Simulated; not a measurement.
Errors in the atomisation enthalpy at 298 K

6 molecules with nitrogen; the atomisation enthalpy at 298 K in kJ/mol, computed less measured. Shapes, held fixed at every level: PBE0-D4/def2-TZVP. Flexible molecules stand in one conformer, not always the lowest. Thermal terms are harmonic and unscaled (PBE0-D4/def2-TZVP); the spin-orbit lowering of the free atoms is taken from their spectra. Programs: an electronic-structure code. Measured values: Active Thermochemical Tables, CRC Handbook of Chemistry and Physics.

Levels: A = PBE0-D4/def2-TZVPP; B = MP2/def2-SVP; C = CCSD(T)/CBS estimate.

```csv
molecule,from tabulated heats,A,B,C
CHNS (SMILES N=C=S),1557,+28,-73,-12
N2H3 (hydrazinyl radical),1374,+19,-154,-1
C2H5NS (thioacetamide),3262,+30,-172,-10
C3H5N (isocyanoethane),3571,+15,-128,-19
C5H7N (2-methyl-1H-pyrrole),5509,+86,-140,-19
C4H9NO (isobutyramide),5834,+41,-207,-11
```

(1) Sum up the errors.

## Answers

(1) 
```
               level                   kind  mean error  mean absolute error  worst case
  PBE0-D4/def2-TZVPP          global hybrid       +36.5                 36.5       C5H7N
        MP2/def2-SVP    perturbation theory      -145.7                145.7      C4H9NO
CCSD(T)/CBS estimate  coupled cluster or CI       -12.0                 12.0       C3H5N
```

On this set CCSD(T)/CBS estimate has the smallest mean absolute error and MP2/def2-SVP the largest. PBE0-D4/def2-TZVPP is too high in 6 of 6; MP2/def2-SVP is too low in 6 of 6; CCSD(T)/CBS estimate is too low in 6 of 6. Heats of the atoms come from ATcT where it has them. The levels differ in basis as well as in method. Correlated wave functions converge slowly with the basis. Open shells run unrestricted. The CBS estimate extrapolates MP2 from def2-TZVPP and def2-QZVPP and adds CCSD(T) − MP2 in the triple-zeta set or, for some species, extrapolates the CCSD(T) correlation energy itself, cores frozen. The set is small.

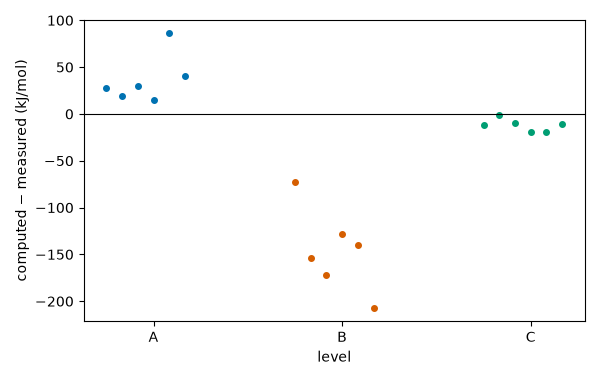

Errors of each level, one point a molecule.

Time and hardware: 18 of the runs behind this (inputs of 4 to 15 atoms) took 0.6 s to 2.3 min of wall time each (median 2.6 s), on 2 to 4 threads of various AMD EPYC, Arm Neoverse and Intel Xeon processors, plus one NVIDIA H100 GPU for 3 of the runs. The hosts and some GPUs were shared, and the program was a development build.
